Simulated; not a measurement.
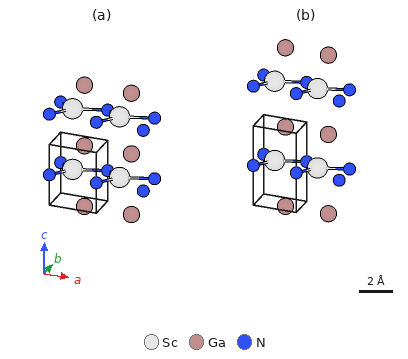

The structure of a crystal of ScGaN (a generated structure, set up in P-6m2) (coarse preliminary run) before (left) and after (right) a relaxation, at one scale.

The picture is a ball-and-stick view of the cell of the calculation, repeated 2 × 1 × 2 with one cell outlined, seen slightly off an axis.

The calculation used DFT PBE, scalar-relativistic, plane waves, PAW. Settings: plane-wave cutoff 420 eV; k-point mesh 6 × 6 × 4; occupations gaussian; smearing width 0.1 eV; no spin polarisation; cell and atoms relaxed; force threshold 0.04 eV/Å; at most 70 steps.

Q: Describe what moved and what it gained.

A: The atoms keep their places relative to the cell (all moves are under 0.005 Å). Cell: a = b 3.852 → 3.521 Å (−8.6 %), c 3.856 → 5.043 Å (+30.8 %). Volume +9.3 %. Among the contacts that change: N–Sc 2.224 → 2.033 Å. The space group stays P-6m2 (No. 187). After 9 accepted moves (11 points after the start) the energy has fallen by 273 meV per atom. All forces vanish by symmetry, so only the cell relaxes. The pressure goes from −6.43 to 0.02 GPa. At 2 points the geometry stayed and the basis and grid were re-selected for the new cell (energy shift of 19.9 meV per atom at most each time).

Limits of the set-up: the k-point mesh may be coarse for a cell with partly filled bands.

Cost: the PBE cell relaxation behind this (3 atoms in its input) took 55 s of wall time on one thread of AMD EPYC (Zen 3), with a peak memory of 0.38 GiB. The command was `dft run input.yaml --threads 1 --pin off --max-ram 2560MiB --backend cpu --events-out ev --progress --plain --runs-dir out`. The host was shared, so the time is rough. The program was a development build.
